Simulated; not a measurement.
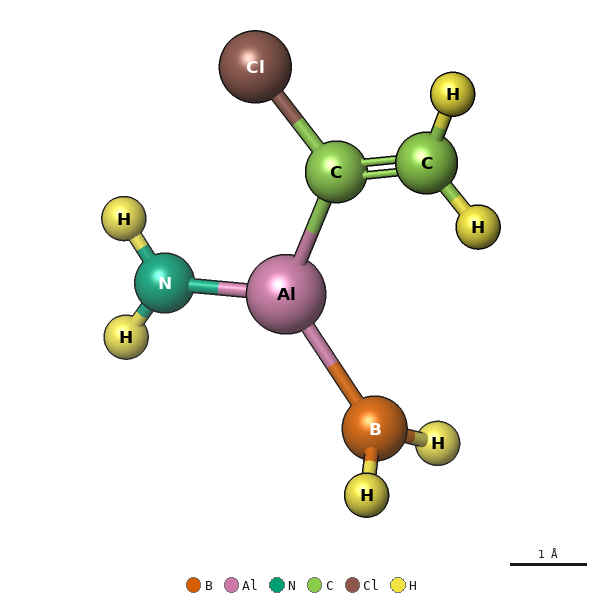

Rendered structure (ball-and-stick style). Multiple sticks mark multiple bonds (one Kekulé form).

What does the picture show?

It has 12 atoms: 2 carbon, 6 hydrogen, 1 aluminium, 1 boron, 1 chlorine and 1 nitrogen (C₂H₆AlBClN). Its SMILES string is `[BH2][Al]([NH2])[C](=C)Cl`. Among its groups: alkene, C–Cl bond, B–H bond. Coordination: 1 B trigonal planar; 1 Al trigonal planar; 1 N trigonal planar; 2 C trigonal planar.

More results for the same structure follow; atom numbers are the same in all pictures, views and colours differ. Computed geometry: PBE0-D4/def2-TZVP optimisation.

Geometry

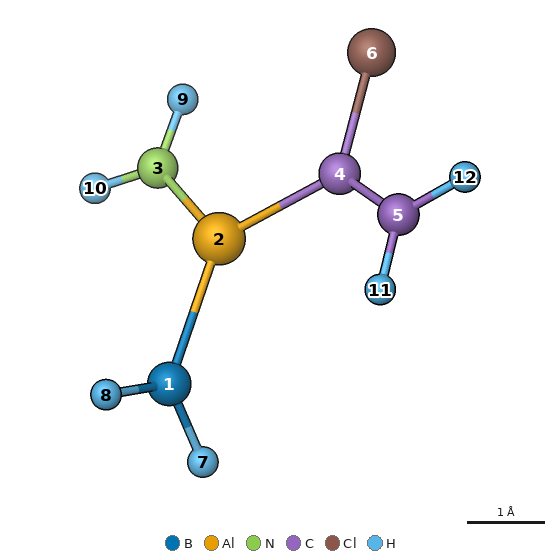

Numbered structure.

Give the bond lengths.

| bond | length (Å) |
| --- | --- |
| B1–Al2 | 2.127 |
| B1–H7 | 1.200 |
| B1–H8 | 1.199 |
| Al2–N3 | 1.765 |
| Al2–C4 | 1.962 |
| N3–H9 | 1.008 |
| N3–H10 | 1.006 |
| C4–C5 | 1.330 |
| C4–Cl6 | 1.754 |
| C5–H11 | 1.086 |
| C5–H12 | 1.086 |

Charges

The questions are on Mulliken charges. Level of theory: RKS ωB97M-V/def2-TZVPP.

Question: Which atom carries the highest charge (most positive or least negative)?

Answer: Al2 (0.36 e).

Question: And the lowest?

Answer: N3 (−0.36 e).

List the Mulliken charges.

| atom | value (e) |
| --- | --- |
| B1 | −0.18 |
| Al2 | 0.36 |
| N3 | −0.36 |
| C4 | −0.11 |
| C5 | −0.19 |
| Cl6 | −0.11 |
| H7 | 0.09 |
| H8 | 0.09 |
| H9 | 0.11 |
| H10 | 0.10 |
| H11 | 0.09 |
| H12 | 0.11 |

Dipole moment

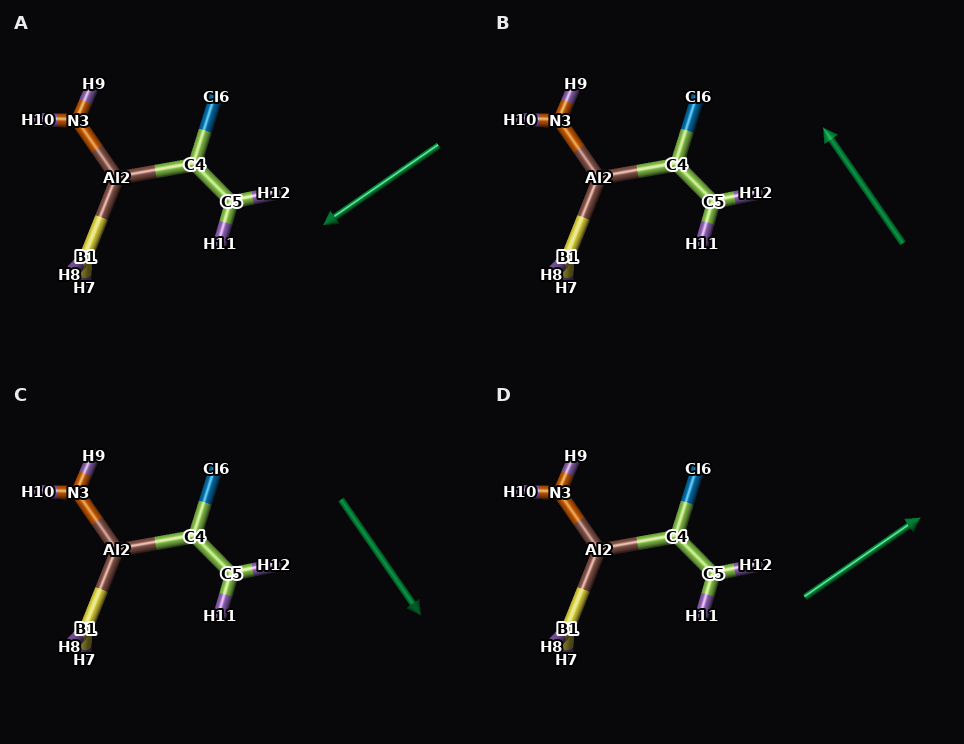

The same molecule four times, each with an arrow. Level of theory: RKS B3LYP-D4/def2-TZVPP.

Question: Which arrow points along the dipole moment, from the negative to the positive end?

Answer: A. The dipole moment is 1.42 D; it points from the side of Cl6, H12 to the side of H7, H8 (the outermost atoms at the two ends).

Vibrations

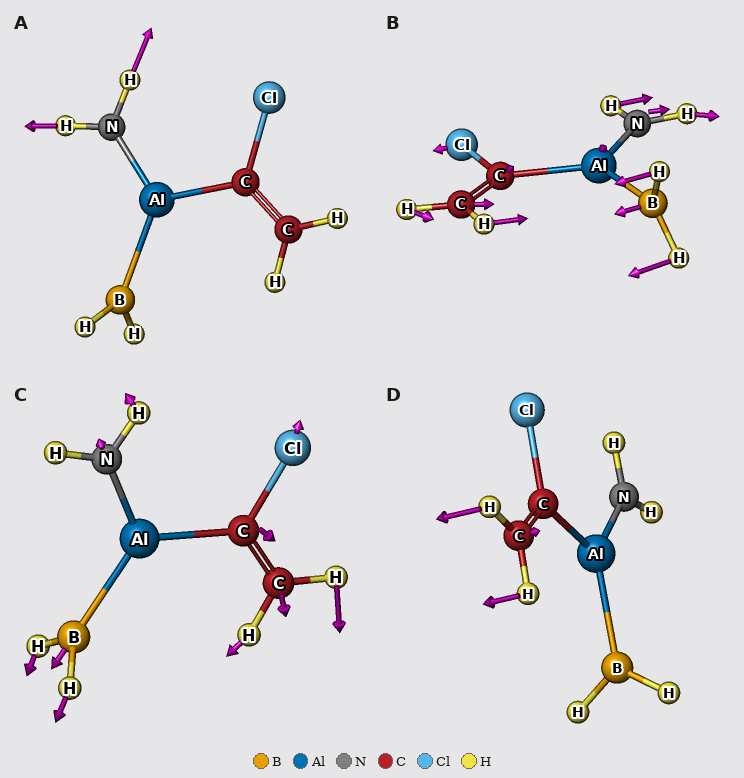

4 normal modes of one molecule or complex, as arrows. Harmonic vibrations computed with RKS PBE0-D4/def2-TZVP at a stationary point of the same level.

Question: Match the panels to the wavenumbers 87 cm⁻¹, 491 cm⁻¹, 945 cm⁻¹, 3602 cm⁻¹.

Answer: A: 3602 cm⁻¹, in-phase stretching of 2 N–H bonds
B: 87 cm⁻¹
C: 491 cm⁻¹
D: 945 cm⁻¹, a torsion or out-of-plane motion in which bond lengths and bond angles hardly change

Mulliken values depend strongly on the basis set and can even reverse the polarity of a bond.

Wall time of the runs with 12 atoms in the input: B3LYP-D4/def2-TZVPP single point, 7 s; wB97M-V/def2-TZVPP single point, 15 s; PBE0-D4/def2-TZVP vibrational analysis, 3.1 min; PBE0-D4/def2-TZVP relaxation, 4.1 min. They ran on 4 threads of Arm Neoverse V2 (where recorded). Launch command of the longest: `dft run in.yaml --threads 4 --pin off --events-out ev --progress --plain --max-ram 10444MiB`. The times give a sense of scale, and aren't a controlled comparison. Some hosts were shared, so the times are rough. The program was a development build.
